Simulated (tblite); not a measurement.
# Polarizability calculation of C3H4Se

The run: polarizability calculation of C3H4Se, SMILES CC1=C[Se]1. Method and program: GFN2-xTB, R-SCC (tblite 0.8.0).

The geometry comes from this level: GFN2-xTB.

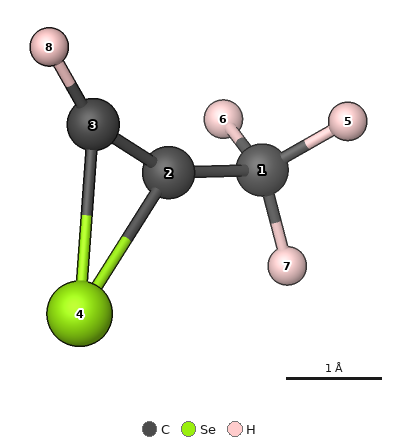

The input geometry (ball-and-stick view, seen at a tilt; atoms are numbered from 1 in the order of the input). Bond lengths as drawn: C–C 1.28 to 1.46 Å, C–H 1.06 to 1.09 Å and C–Se 2.00 to 2.04 Å.

### Input file (job.py)
```python
"""GFN2-xTB finite-field polarizability"""
import json
import numpy as np
from tblite.interface import Calculator
from tblite.library import ffi
from tblite.interface import symbols_to_numbers

symbols = list(map(str, np.loadtxt("input.xyz", skiprows=2, usecols=0, dtype=str, ndmin=1)))
numbers = np.array(symbols_to_numbers(symbols))
positions = np.loadtxt("input.xyz", skiprows=2, usecols=(1, 2, 3), ndmin=2) / 0.5291772

def dipole(field):
    calc = Calculator("GFN2-xTB", numbers, positions, charge=0, uhf=0)
    calc.set("verbosity", 0)
    calc.set("accuracy", 0.01)
    calc.add("electric-field", ffi.new("double[3]", list(field)))
    return calc.singlepoint()

F = 0.001  # field step, atomic units
res = dipole([0.0, 0.0, 0.0])
alpha = np.array([(dipole(F * v).get('dipole') - dipole(-F * v).get('dipole')) / (2 * F) for v in np.eye(3)])
print(f"E = {res.get('energy'):.8f} Eh")
print("polarizability tensor (bohr^3)")
for row in alpha:
    print("".join(f"{v:12.4f}" for v in row))
w = np.linalg.eigvalsh((alpha + alpha.T) / 2)
print("principal values", np.round(w, 3), " isotropic %.3f" % w.mean())
out = {k: np.asarray(res.get(k)).tolist() for k in ("energy", "gradient", "charges", "dipole", "orbital-energies", "orbital-occupations")}
out.update(symbols=symbols, positions=(positions * 0.529177210903).tolist(), alpha=alpha.tolist())
json.dump(out, open("results.json", "w"))
```

### File input.xyz
```
8
start geometry
C     -0.072010     1.132830    -0.119890
C      0.048300    -0.316560    -0.031920
C     -0.068370    -1.461010     0.521930
Se     0.755420    -1.766780    -1.279600
H      0.513340     1.599080     0.673410
H     -1.116970     1.422080    -0.003770
H      0.288580     1.493630    -1.081000
H     -0.348290    -2.103280     1.320850
```

Hardware: 1 thread of Intel Xeon @ 2.50GHz (Skylake/Cascade Lake), 189 GiB of memory available, shared host.

Launched with:
```bash
python job.py
```

### The program's output
```
E = -11.54397517 Eh
polarizability tensor (bohr^3)
     40.2181     -8.8901    -13.4762
     -8.8905     69.2675     11.2889
    -13.4761     11.2882     61.1704
principal values [33.322 54.653 82.681]  isotropic 56.885
```

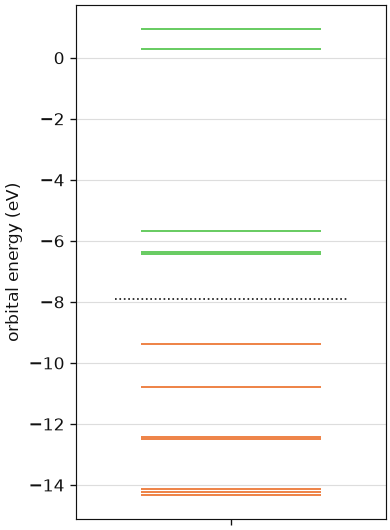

Orbital energies near the frontier; the dotted line parts filled from empty levels, and levels within 0.02 eV of each other stand side by side. Highest filled −9.38 eV, lowest empty −6.44 eV, 2.94 eV apart.

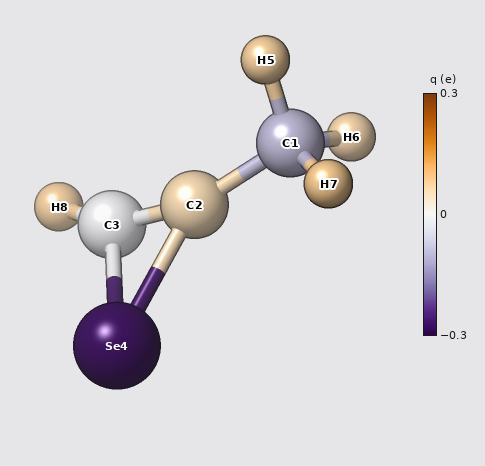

Mulliken charges, as the colour of each atom (ball-and-stick view, seen at a tilt; atoms are numbered from 1 in the order of the input). By element: C −0.10 to +0.06, Se −0.28 and H +0.07 to +0.09 e.

### Summary

- outcome: converged
- total energy: −11.543975 hartree
- basis functions: 25
- largest force: 0.018 eV/Å
- HOMO: −9.38 eV
- LUMO: −6.44 eV
- dipole moment: 4.09 D
- wall time: 0.54 s
- peak memory: 0.067 GiB
